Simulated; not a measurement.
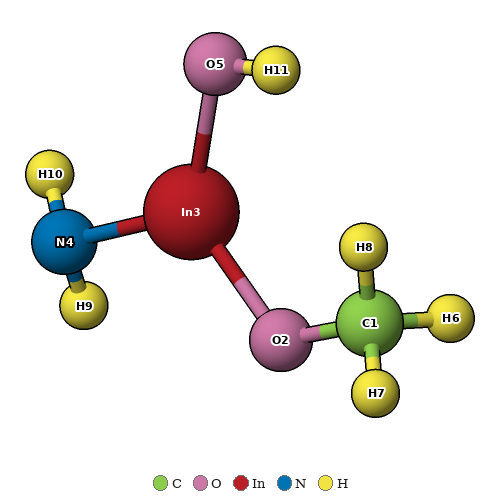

The system is CH6InNO2, SMILES C[O][In]([NH2])[OH]; the picture shows the reference structure. 
- Coordinates scanned: (1) dihedral C1–O2–In3–N4; (2) dihedral O2–In3–N4–H9.
- Nothing is relaxed (all other coordinates rigid).
- Grid: 10 × 10 points.
- Energies: kcal/mol, counted from the lowest grid point.
- Computed with RKS PBE-D4/def2-SVP.

Its coordinates:

```yaml
atoms:
  - { symbol: C, position_ang: [-1.1099, -1.5074, 0.9464] }
  - { symbol: O, position_ang: [-0.5997, -0.2045, 1.0860] }
  - { symbol: In, position_ang: [0.5132, 0.6576, -0.3819] }
  - { symbol: N, position_ang: [1.2039, 2.5769, -0.1308] }
  - { symbol: O, position_ang: [1.1617, -0.5584, -1.8686] }
  - { symbol: H, position_ang: [-2.1572, -1.5173, 0.5542] }
  - { symbol: H, position_ang: [-1.1338, -2.0062, 1.9438] }
  - { symbol: H, position_ang: [-0.5109, -2.1754, 0.2762] }
  - { symbol: H, position_ang: [0.5071, 3.1488, 0.3668] }
  - { symbol: H, position_ang: [1.3602, 3.0298, -1.0422] }
  - { symbol: H, position_ang: [0.7654, -1.4440, -1.7499] }
```

Range: dihedral C1–O2–In3–N4 from −180 to 144°; dihedral O2–In3–N4–H9 from −180 to 144°.

**Predict the map.**

The lowest grid point is at dihedral C1–O2–In3–N4 = −180°, dihedral O2–In3–N4–H9 = −36°. Some other grid points that lie below all their computed neighbours, which need not make them true minima: dihedral C1–O2–In3–N4 = 0°, dihedral O2–In3–N4–H9 = −36° (0.16 kcal/mol higher); dihedral C1–O2–In3–N4 = −180°, dihedral O2–In3–N4–H9 = 144° (0.9 kcal/mol higher); dihedral C1–O2–In3–N4 = 0°, dihedral O2–In3–N4–H9 = 144° (1.5 kcal/mol higher). The highest grid point, dihedral C1–O2–In3–N4 = −72°, dihedral O2–In3–N4–H9 = 72°, lies 7.0 kcal/mol above the lowest.

```tsv
dihedral O2–In3–N4–H9 ↓, dihedral C1–O2–In3–N4 →	−180	−144	−108	−72	−36	0	36	72	108	144
144	0.9	2.1	3.7	3.8	2.5	1.5	1.9	2.8	2.8	1.6
108	1.8	3.2	5.0	5.0	3.4	2.7	3.4	4.5	4.1	2.6
72	3.4	4.9	7.0	7.0	5.1	4.1	5.2	6.6	6.4	4.4
36	3.1	4.4	6.4	6.6	4.8	3.6	4.6	6.1	6.1	4.3
0	1.1	2.0	3.6	3.8	2.5	1.4	2.2	3.4	3.6	2.2
−36	0.0	0.9	2.1	2.1	0.9	0.2	0.9	2.1	2.1	0.8
−72	1.1	2.3	3.6	3.2	1.6	1.0	2.0	3.4	3.3	1.8
−108	3.2	4.6	6.2	5.8	3.8	2.8	3.8	5.5	5.7	4.1
−144	3.6	4.8	6.8	6.7	4.6	3.1	3.9	5.6	6.0	4.6
−180	2.0	3.1	4.9	5.1	3.4	1.9	2.4	3.6	4.0	2.9
```

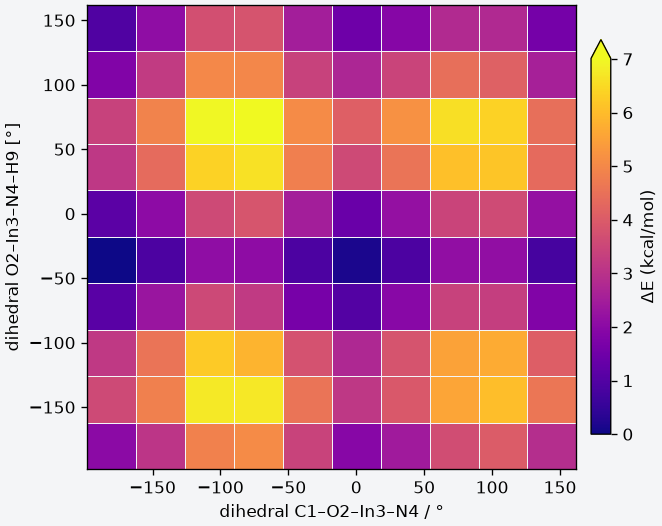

The picture shows one coloured cell a grid point, one colour for all values above the top of the scale.

Each point was launched as `dft run input.yaml --threads 1 --pin off --max-ram 2560MiB --backend cpu --events-out ev --progress --plain --runs-dir out`. Time for the 100 points that were run: 11 min on 1 thread of Arm Neoverse V2, with other jobs on the host.
